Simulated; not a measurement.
# Magnetoresistance across the layers: Rh(100) / 2 Fe(100) / 4 Rh(100) / 2 Fe(100) / Rh(100)

How do magnetoresistance and coupling change with the spacer in Rh(100) / 2 Fe(100) / 4 Rh(100) / 2 Fe(100) / Rh(100)?

Program: an electronic-structure code. Level of theory: plane-wave DFT, PBE, PAW files, collinear spin; ballistic transport by layer matching (Landauer), zero bias; PAW set soft_1. Results are calculated unless marked as measured.

In doubt: warnings of the run leave room for a lower electronic state, so energies may not be the lowest and differences between runs may mislead.

**1. Starting point**

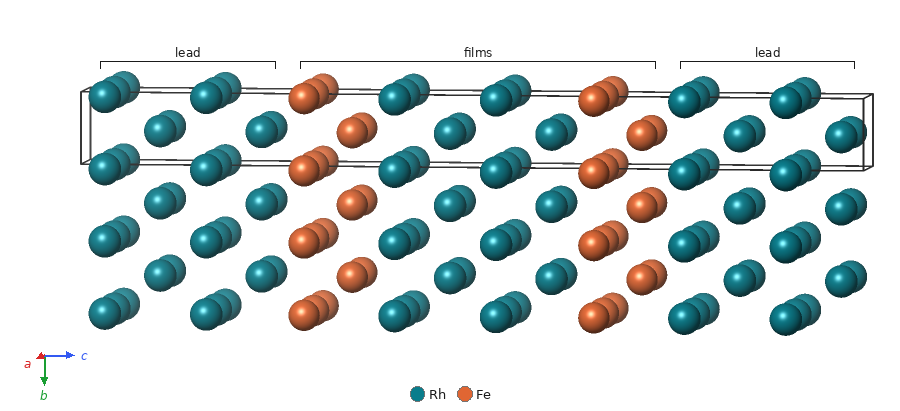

Start, viewed from the side, with the c axis across the page; rhodium blue, iron orange. 2×3×1 cells are drawn. Some periodic images of atoms are drawn too.

The cell holds 16 atoms: 12 Rh and 4 Fe. Cell: a = 2.689 Å, b = 2.689 Å, c = 29.332 Å, α = 90.0°, β = 90.0°, γ = 90.0°. It derives from Rh and Fe. Regions: lead, 8 atoms (8 Rh); films, 8 atoms (4 Fe and 4 Rh). The structure is stacked along c, and the current runs across the ab planes.

**2. Parallel, 4-layer spacer**

Two magnetic films with parallel starting moments sit in the lead. A narrow smearing and a dense mesh are used since the coupling energy is a small difference of large numbers. Energies from -0.27 to 0.27 eV in steps of 0.036 eV cover the slope of the Fermi function at 300 K, so the program can form a conductance.

input.yaml reads:

```yaml
crystal:
  lattice:
    - [2.6891977995, 0.0, 0.0]
    - [0.0, 2.6891977995, 0.0]
    - [0.0, 0.0, 29.3324887881]
  atoms:
    - { symbol: Rh, position: [0.0, 0.0, 0.0324137173] }
    - { symbol: Rh, position: [0.5, 0.5, 0.097241152] }
    - { symbol: Rh, position: [0.0, 0.0, 0.1620685866] }
    - { symbol: Rh, position: [0.5, 0.5, 0.2268960213] }
    - { symbol: Fe, position: [0.0, 0.0, 0.2870685866], spin: 3.0 }
    - { symbol: Fe, position: [0.5, 0.5, 0.3425862827], spin: 3.0 }
    - { symbol: Rh, position: [0.0, 0.0, 0.402758848] }
    - { symbol: Rh, position: [0.5, 0.5, 0.4675862827] }
    - { symbol: Rh, position: [0.0, 0.0, 0.5324137173] }
    - { symbol: Rh, position: [0.5, 0.5, 0.597241152] }
    - { symbol: Fe, position: [0.0, 0.0, 0.6574137173], spin: 3.0 }
    - { symbol: Fe, position: [0.5, 0.5, 0.7129314134], spin: 3.0 }
    - { symbol: Rh, position: [0.0, 0.0, 0.7731039787] }
    - { symbol: Rh, position: [0.5, 0.5, 0.8379314134] }
    - { symbol: Rh, position: [0.0, 0.0, 0.902758848] }
    - { symbol: Rh, position: [0.5, 0.5, 0.9675862827] }
magnetization:
  spin_polarized: true
kpoints:
  mp_grid: { grid: [15, 15, 1] }
hamiltonian:
  xc: pbe
  pseudopotentials: { kind: paw, paw: { folder: soft_1 } }
scf:
  occupations: { method: fermi_dirac, width: 0.05 }
output:
  transmission:
    leads: [[0, 1]]
    kmesh: [24, 24]
    e_range: [-0.27, 0.27]
    de: 0.036
  write_potential: true
  write_density: true
  volumetric_format: npy
```

Launch:

```bash
dft run input.yaml --threads 8 --pin off --max-ram 15360MiB --backend cpu --events-out ev --progress --plain --runs-dir out
```

Numbers of over 12 decimals in the logs are rounded to 6 here.

The program printed:

```text
Engine: dft, x86_64-unknown-linux-gnu
Pseudopotentials: kind: paw
Pseudopotential: Rh, paw, valence charge 17, recommended cutoff 420 eV (normal), soft_1/Rh.paw
Pseudopotential: Fe, paw, valence charge 16, recommended cutoff 420 eV (normal), soft_1/Fe.paw
Functional definition: PBE
  parameter kappa = 0.804
  parameter beta = 0.066725
  exchange = pbe_x(kappa = kappa, mu = beta*pi^2/3)
  correlation = pbe_c(beta = beta)
Crystal: 16 atoms, lattice volume = 212.126 Å³
Basis set: ecut = 420 eV, 4199 PW (Γ)
Bands: 168, of which v1, the nominal top of the filled ones, is band 134 counted from 1 (133 counted from 0)
Symmetry: 16 space group operations
Space group: P4/nmm (ITA 129), of the structure as read, at distance tolerance 6.0e-5 Å
Magnetic group: BNS 129.411 (UNI 1071), of the structure as read, at distance tolerance 6.0e-5 Å
k-points: 36 of 225
Non-local potential: Rh, projectors of the file, l = 0: 3, l = 1: 2, l = 2: 2, l = 3: 1
Non-local potential: Fe, projectors of the file, l = 0: 3, l = 1: 2, l = 2: 3, l = 3: 1
PAW form: soft (Blöchl's): semilocal exchange-correlation on the pseudo side does not see the compensation charge
PAW one-centre angular grid: Rh, 590 points (default); XC on 64 Gauss nodes
PAW one-centre angular grid: Fe, 590 points (default); XC on 64 Gauss nodes
Initial density: superposition of atomic densities (chi_scale 0.1, normalization cell)
Starting moments: Σ|m| = 12 μB on 4 of 16 sites
Initial wavefunctions: pseudopotential atomic-orbital guess
Functional: x = pbe(κ = 0.804, μ = 0.219515), c = pbe(β = 0.066725)
SCF iter   1: F=—  HF=-94761.377983 eV  |F-HF|=—  |Δ(HF+E_count)|=         —  Δρ=6.81e-2 (↑6.48e-2 ↓6.81e-2)  dr2=1.27e2  dr2_m=1.50e0  M=8.790 μB ∫|m|=9.467 μB  β_m=0.30  ethr=3.10e-3  ⟨swp⟩=4.4  Hψ=36102  notcnv=0  defer=211
Mixer restart at iter 1: flushing history
preconditioner: auto → Kerker (q_TF=auto, 2.837 Å⁻¹)  [metal: Δε(μ)=0.002 eV  Ē_g=6.942 eV  σ=0.050 eV  W_gap=0.01  n_scr=86 (ndim 8)  ℏωp=30.2 eV  f_vac=0.000  D(μ)=19.13/eV (n_scr^D=244)]
spin=Collinear: Kerker preconditioning applied to the charge; magnetization (m = ρ↑ − ρ↓) channel mixes plain (no charge-response kernel on spin).
SCF iter   2: F=—  HF=-94757.908729 eV  |F-HF|=—  |Δ(HF+E_count)|=    3.47e0  Δρ=4.09e-2 (↑3.67e-2 ↓4.09e-2)  dr2=5.31e1  dr2_m=4.53e-1  M=9.090 μB ∫|m|=9.931 μB  β_m=0.49  ethr=3.10e-3  ⟨swp⟩=2.0  Hψ=19149  notcnv=0  defer=939
SCF iter   3: F=—  HF=-94757.249793 eV  |F-HF|=—  |Δ(HF+E_count)|=   6.59e-1  Δρ=1.99e-2 (↑1.99e-2 ↓1.42e-2)  dr2=2.15e1  dr2_m=1.78e-1  M=10.231 μB ∫|m|=11.261 μB  β_m=0.52  ethr=3.10e-3  ⟨swp⟩=2.1  Hψ=19432  notcnv=0  defer=945
SCF iter   4: F=—  HF=-94757.102868 eV  |F-HF|=—  |Δ(HF+E_count)|=   1.47e-1  Δρ=1.15e-2 (↑1.15e-2 ↓9.22e-3)  dr2=7.32e0  dr2_m=9.72e-2  M=10.111 μB ∫|m|=11.290 μB  β_m=0.74  ethr=3.10e-3  ⟨swp⟩=1.2  Hψ=13944  notcnv=0  defer=925
SCF iter   5: F=—  HF=-94757.051100 eV  |F-HF|=—  |Δ(HF+E_count)|=   5.18e-2  Δρ=1.37e-2 (↑1.37e-2 ↓1.31e-2)  dr2=1.29e1  dr2_m=7.41e-2  M=10.687 μB ∫|m|=12.019 μB  β_m=0.57  ethr=2.73e-3  ⟨swp⟩=2.0  Hψ=13131  notcnv=0  defer=980
SCF iter   6: F=—  HF=-94756.937188 eV  |F-HF|=—  |Δ(HF+E_count)|=   1.14e-1  Δρ=6.43e-3 (↑4.99e-3 ↓6.43e-3)  dr2=1.52e0  dr2_m=4.69e-2  M=10.629 μB ∫|m|=12.033 μB  β_m=0.78  ethr=2.73e-3  ⟨swp⟩=1.1  Hψ=13961  notcnv=0  defer=961
SCF iter   7: F=—  HF=-94757.023696 eV  |F-HF|=—  |Δ(HF+E_count)|=   8.65e-2  Δρ=6.43e-3 (↑5.39e-3 ↓6.43e-3)  dr2=2.39e0  dr2_m=6.30e-3  M=10.872 μB ∫|m|=12.358 μB  β_m=0.72  ethr=5.67e-4  ⟨swp⟩=2.0  Hψ=13091  notcnv=0  defer=990
SCF iter   8: F=—  HF=-94757.040261 eV  |F-HF|=—  |Δ(HF+E_count)|=   1.66e-2  Δρ=7.40e-3 (↑7.40e-3 ↓7.38e-3)  dr2=1.48e0  dr2_m=1.88e-3  M=10.827 μB ∫|m|=12.285 μB  β_m=0.51  ethr=5.67e-4  ⟨swp⟩=2.0  Hψ=13158  notcnv=0  defer=990
SCF iter   9: F=—  HF=-94756.983477 eV  |F-HF|=—  |Δ(HF+E_count)|=   5.68e-2  Δρ=2.18e-3 (↑1.77e-3 ↓2.18e-3)  dr2=5.46e-2  dr2_m=4.38e-4  M=10.836 μB ∫|m|=12.289 μB  β_m=0.50  ethr=5.52e-4  ⟨swp⟩=1.9  Hψ=14398  notcnv=0  defer=990
[...]
SCF iter  14: F=—  HF=-94756.984818 eV  |F-HF|=—  |Δ(HF+E_count)|=   1.39e-6  Δρ=8.77e-5 (↑8.04e-5 ↓8.77e-5)  dr2=2.25e-4  dr2_m=4.63e-6  M=10.839 μB ∫|m|=12.323 μB  β_m=0.47  ethr=1.20e-7  ⟨swp⟩=1.0  Hψ=12096  notcnv=0  defer=997
SCF iter  15: F=—  HF=-94756.984828 eV  |F-HF|=—  |Δ(HF+E_count)|=   1.09e-5  Δρ=5.46e-5 (↑4.18e-5 ↓5.46e-5)  dr2=7.66e-5  dr2_m=1.37e-6  M=10.839 μB ∫|m|=12.326 μB  β_m=0.58  ethr=8.40e-8  ⟨swp⟩=1.0  Hψ=12096  notcnv=0  defer=997
SCF iter  16: F=—  HF=-94756.984832 eV  |F-HF|=—  |Δ(HF+E_count)|=   3.20e-6  Δρ=4.19e-5 (↑2.96e-5 ↓4.19e-5)  dr2=1.57e-5  dr2_m=8.91e-7  M=10.841 μB ∫|m|=12.328 μB  β_m=0.53  ethr=2.86e-8  ⟨swp⟩=2.0  Hψ=13962  notcnv=0  defer=997
SCF iter  17: F=—  HF=-94756.984833 eV  |F-HF|=—  |Δ(HF+E_count)|=   1.03e-6  Δρ=1.52e-5 (↑1.52e-5 ↓1.44e-5)  dr2=2.76e-6  dr2_m=3.23e-7  M=10.841 μB ∫|m|=12.330 μB  β_m=0.75  ethr=5.86e-9  ⟨swp⟩=2.0  Hψ=14302  notcnv=0  defer=997
SCF iter  18: F=—  HF=-94756.984833 eV  |F-HF|=—  |Δ(HF+E_count)|=   5.20e-7  Δρ=2.26e-5 (↑2.26e-5 ↓1.73e-5)  dr2=2.11e-5  dr2_m=4.99e-8  M=10.841 μB ∫|m|=12.330 μB  β_m=0.53  ethr=1.03e-9  ⟨swp⟩=1.3  Hψ=12407  notcnv=0  defer=997  recentre
SCF iter  19: F=—  HF=-94756.984833 eV  |F-HF|=—  |Δ(HF+E_count)|=   3.00e-7  Δρ=8.36e-6 (↑7.72e-6 ↓8.36e-6)  dr2=2.29e-6  dr2_m=1.34e-8  M=10.840 μB ∫|m|=12.330 μB  β_m=0.44  ethr=1.03e-9  ⟨swp⟩=1.2  Hψ=12165  notcnv=0  defer=997
SCF iter  20: F=—  HF=-94756.984833 eV  |F-HF|=—  |Δ(HF+E_count)|=   5.72e-8  Δρ=3.58e-6 (↑2.67e-6 ↓3.58e-6)  dr2=1.08e-7  dr2_m=1.01e-8  M=10.841 μB ∫|m|=12.330 μB  β_m=0.41  ethr=8.56e-10  ⟨swp⟩=1.0  Hψ=12096  notcnv=0  defer=997
SCF iter  21: F=—  HF=-94756.984833 eV  |F-HF|=—  |Δ(HF+E_count)|=   6.74e-9  Δρ=2.06e-6 (↑1.65e-6 ↓2.06e-6)  dr2=7.31e-8  dr2_m=4.98e-9  M=10.841 μB ∫|m|=12.331 μB  β_m=0.59  ethr=4.03e-11  ⟨swp⟩=1.7  Hψ=13002  notcnv=0  defer=997
SCF iter  22: F=—  HF=-94756.984833 eV  |F-HF|=—  |Δ(HF+E_count)|=   8.35e-9  Δρ=2.07e-6 (↑2.07e-6 ↓1.91e-6)  dr2=1.34e-7  dr2_m=1.07e-9  M=10.841 μB ∫|m|=12.331 μB  β_m=0.48  ethr=2.73e-11  ⟨swp⟩=1.1  Hψ=12107  notcnv=0  defer=997
SCF iter  23: F=-94756.984833 eV  HF=-94756.984833 eV  |F-HF|=4.31e-8  |Δ(HF+E_count)|=   2.36e-9  Δρ=1.28e-6 (↑6.37e-7 ↓1.28e-6)  dr2=4.41e-8  dr2_m=9.16e-10  M=10.841 μB ∫|m|=12.331 μB  ethr=2.73e-11  ⟨swp⟩=7.7  Hψ=37504  notcnv=0
SCF 1 converged in 23 iterations: F = -94756.984833 eV  dr2 = 4.41e-8
  greatest PAW one-centre occupation: 1.001 electrons in one spin orbital (limit 2), on the Fe atom at site 10 (counted from 0), in its partial waves of l = 1
WARN: an SCF from antiferromagnetic starting moments (0.00, 0.00, 0.00, 0.00, -3.00, -3.00, 0.00, 0.00, 0.00, 0.00, 3.00, 3.00, 0.00, 0.00, 0.00, 0.00 Bohr magnetons, atom by atom) was not made, by what the run has read of turns of its moments that order reads lower: the deck asks for what bars it, or types moments that do (magnetization.spin_polarized, in the input reference, names some of the keys), or the run goes [...]
transmission: 955 of 9464 steps passed
transmission: 1907 of 9464 steps passed
[...]
transmission: 9464 of 9464 steps passed
SCF converged after 23 iterations
Magnetization: 10.8406 μB (139.4203 up, 128.5797 down)
Absolute magnetization: 12.3328 μB (∫|ρ↑−ρ↓|, with the PAW one-centre terms)
Spin contamination: 1.2609 ħ² per cell (⟨S²⟩ above its minimum at these occupations)
Per-site moments (μB) at R_I (Å): [(0.018408, 1.109294), (-0.016039, 1.109294), (-0.104973, 1.109294), (0.193736, 1.070209), (2.620773, 1.032719), (2.628537, 1.032719), (0.219899, 1.070209), (-0.119126, 1.109294), (-0.119126, 1.109294), (0.219899, 1.070209), (2.628537, 1.032719), (2.620773, 1.032719), (0.193736, 1.070209), (-0.104973, 1.109294), (-0.016039, 1.109294), (0.018408, 1.109294)]
Free energy (F): -94756.984833 eV
Harris-Foulkes:  -94756.984833 eV  (|F-HF|=4.31e-8)
Internal energy: -94756.807041 eV  (E = F + TS)
E sigma→0 (E₀):  -94756.895937 eV
Entropy (-TS):   -0.177792 eV (-11.112 meV/atom)
Fermi energy:    21.407291 eV
--- Per-component energies (eV) ---
  E_band       = -1894.308324
  E_kinetic    = 7770.412416
  E_local      = -26685.718677  (includes V_loc(G=0)·N_el)
  E_nonlocal   = 4740.215466
  E_hartree    = 10331.065811
  E_xc         = -2865.659601
  E_vxc        = -3609.418579  (∫ρ·V_xc dr)
  E_paw        = -48770.046445  (= ΣΔE_a)
  E_vpaw       = -4771.921640  (= ΣTr[D̂ρ^β])
  E_aug_tail   = -0.004092  (compensation charges beyond the density's cutoff)
  E_ewald      = -39277.071919
  E_smearing   = -0.177792  (= −TS)
  E_closure    = 0.000000  (closes the sum)
  Σ components = -94756.984833   (vs F -94756.984833, Δ=0.00e0)
--- Band table (eV; the first three rows and the last of 72) ---
  k-point 0 ↑: bands = [... 130 lower, 20.5292, 20.5965, 20.5965, 20.6463, 20.6517, 20.6780, 20.8598, 21.0400, ... 30 higher]
  k-point 1 ↑: bands = [... 130 lower, 20.4286, 20.4786, 20.6364, 20.6518, 20.6595, 20.7707, 20.8551, 20.9322, ... 30 higher]
  k-point 2 ↑: bands = [... 130 lower, 20.3369, 20.4056, 20.4335, 20.5460, 20.5472, 20.6071, 20.7066, 20.7253, ... 30 higher]
  k-point 35 ↓: bands = [... 130 lower, 22.4934, 22.5194, 22.5368, 22.7975, 23.0187, 23.1151, 23.1700, 23.1830, ... 30 higher]
--- Transmission ---
  basis      : 69 plane waves across, 52 finite elements along
  points     : 91, standing for a mesh of 24 x 24
  filling    : by the input's occupations and mesh, since the crystals that have channels conduct as metals do. If one of these is a semiconductor, that mesh has misplaced its level
  energies   : 16 from -0.270000 to 0.270000 eV about the Fermi level, 0.036000 eV apart; the leads are filled to 0.000000 eV, and channels, transmission and decay are at 0.018000 eV
  crystal 0  : Rh1, at the sites [0, 1], period 1.9016 Å, over 15.21 Å; its Hamiltonian steps by up to 10.5 meV
    offset         : up to 0.0000 Å between an atom of the period and one for which it stands
    filled         : 5.5 meV over the level at which it is neutral
    channels       : 2.152778e0 up, 2.180556e0 down
    conductance    : 2.3213e15 S/m² at 300 K; may be off by some 0.0 % by where its bands' edges are placed, 6.3 % from the k-mesh, 0.1 % from the distance to neutral
    slowest decay  : 0.0140 /Å at (0.4167, 0.2917)
  junction   : crystal 0 to crystal 0, 0.70 to 28.13 Å
    transmission   : 7.930527e-1 up, 4.371980e-1 down
    conductance    : 6.7913e14 S/m² at 300 K (6.1420e14 on every other point, 6.7639e14 on every other energy)
    error estimate : 0.4 % from the energy spacing and 0.0 % from band edges of the leads and from resonances (wavevectors taken as independent; lower de), 7.5 % from the k-mesh, 279.1 % from the steps of its leads' Hamiltonians or their offsets (lay more layers), 0.1 % from the distance to neutral
    resistance     : 9.9624e-4 Ω µm² beyond half of each lead's own
```

Run time: 3.3 min. Hardware: 8 threads of Intel Xeon at 2.70GHz, shared host; peak memory 2.7 GiB; 18 min of CPU time.

Numbers from this step:

```yaml
free_energy: -94756.9848 eV
energy_at_zero_smearing: -94756.8959 eV
fermi_energy: 21.41 eV
magnetization: 10.84 μB
absolute_magnetization: 12.33 μB
cell_area: 7.232 Å²
step_of_the_lead_s_potential: 10.5 meV
ballistic_conductance_of_the_lead: 2.32e15 S/m²
estimated_errors_of_the_lead_s_conductance: 0, 6.3, 0.1 % (band edges, k-mesh, distance from neutral)
lead_conductance_per_cell: 2.167 G₀
conductance_of_the_junction: 6.79e14 S/m²
junction_conductance_per_cell: 0.6339 G₀
estimated_errors_of_the_junction_s_conductance: 0.4, 0, 7.5, 279.1, 0.1 % (energy step, band edges, k-mesh, leads' steps, distance from neutral)
area_resistance_that_the_stack_adds_contact_term_taken_off_spin_by_spin: 0.9962 fΩ m²
```

Per spin. Table of transmission, zone mean by energy, zero at the Fermi level:

| energy (eV) | T up | T down |
| --- | --- | --- |
| -0.270 | 1.01 | 0.370 |
| -0.234 | 0.992 | 0.399 |
| -0.198 | 0.957 | 0.405 |
| -0.162 | 0.935 | 0.371 |
| -0.126 | 0.921 | 0.397 |
| -0.090 | 0.883 | 0.440 |
| -0.054 | 0.813 | 0.451 |
| -0.018 | 0.833 | 0.458 |
| 0.018 | 0.793 | 0.437 |
| 0.054 | 0.771 | 0.499 |
| 0.090 | 0.791 | 0.516 |
| 0.126 | 0.775 | 0.533 |
| 0.162 | 0.748 | 0.553 |
| 0.198 | 0.734 | 0.558 |
| 0.234 | 0.719 | 0.579 |
| 0.270 | 0.720 | 0.602 |

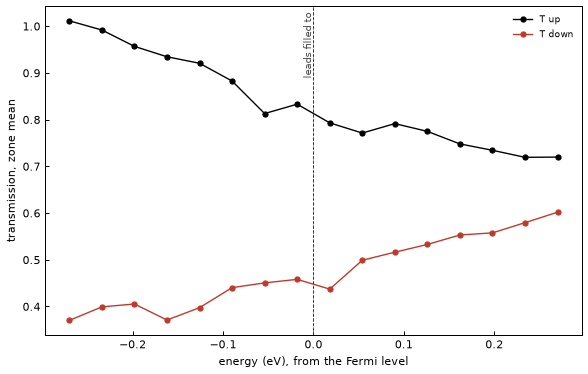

Transmission, zone mean against energy.

Per spin. The open channels, zone mean by energy, zero at the Fermi level:

| energy (eV) | lead up | lead down |
| --- | --- | --- |
| -0.270 | 2.10 | 2.10 |
| -0.234 | 2.15 | 2.12 |
| -0.198 | 2.17 | 2.17 |
| -0.162 | 2.15 | 2.13 |
| -0.126 | 2.19 | 2.16 |
| -0.090 | 2.17 | 2.15 |
| -0.054 | 2.18 | 2.16 |
| -0.018 | 2.12 | 2.17 |
| 0.018 | 2.15 | 2.18 |
| 0.054 | 2.17 | 2.17 |
| 0.090 | 2.26 | 2.28 |
| 0.126 | 2.33 | 2.33 |
| 0.162 | 2.38 | 2.38 |
| 0.198 | 2.38 | 2.40 |
| 0.234 | 2.39 | 2.36 |
| 0.270 | 2.33 | 2.35 |

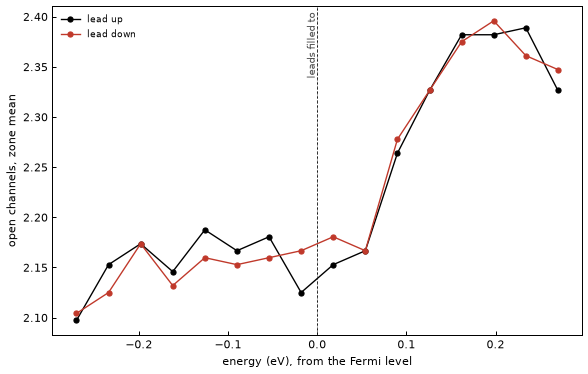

Open channels, zone mean, plotted against energy.

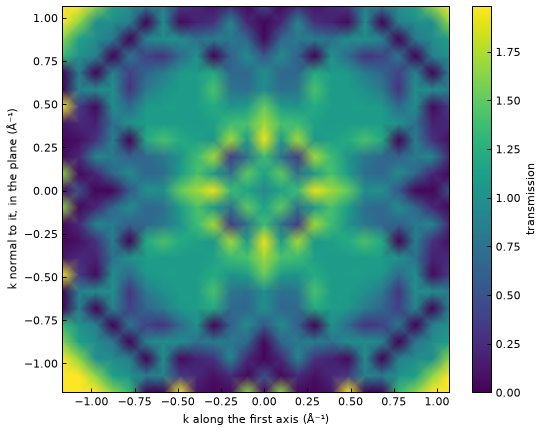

Transmission over k1 and k2. At -0.0180 eV from the Fermi level (the log's summary may quote the solved energy on the other side of it), spin up.

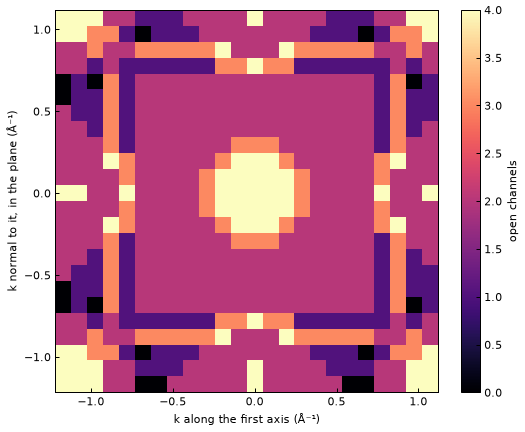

Open channels over k1 and k2. At -0.0180 eV from the Fermi level (the log's summary may quote the solved energy on the other side of it), spin up.

The lead's potential steps by 10 meV from period to period, small in itself. The program estimates the junction's conductance to 7.5 % from the k-mesh, 0.1 % from the leads' distance from neutral and 279 % from their steps; more lead layers would test the latter.

By hand: 1/G − 1/G_lead = 1/0.6791 − 1/2.321 = 1.04 fΩ m² with G in 10¹⁵ S/m²; the program, which takes the two spins apart, gives 0.996.

(Continued in part 2 of 3.)

[Logs are printed without paths, hosts, clocks, repeated set-up lines and the standing remarks that a program may print on its own settings, such as how far it seeks lower states.]

[Hosts, paths, dates, database ids (printed as entryN), source tags and the programs' standing remarks are cut or masked in the printed files.]
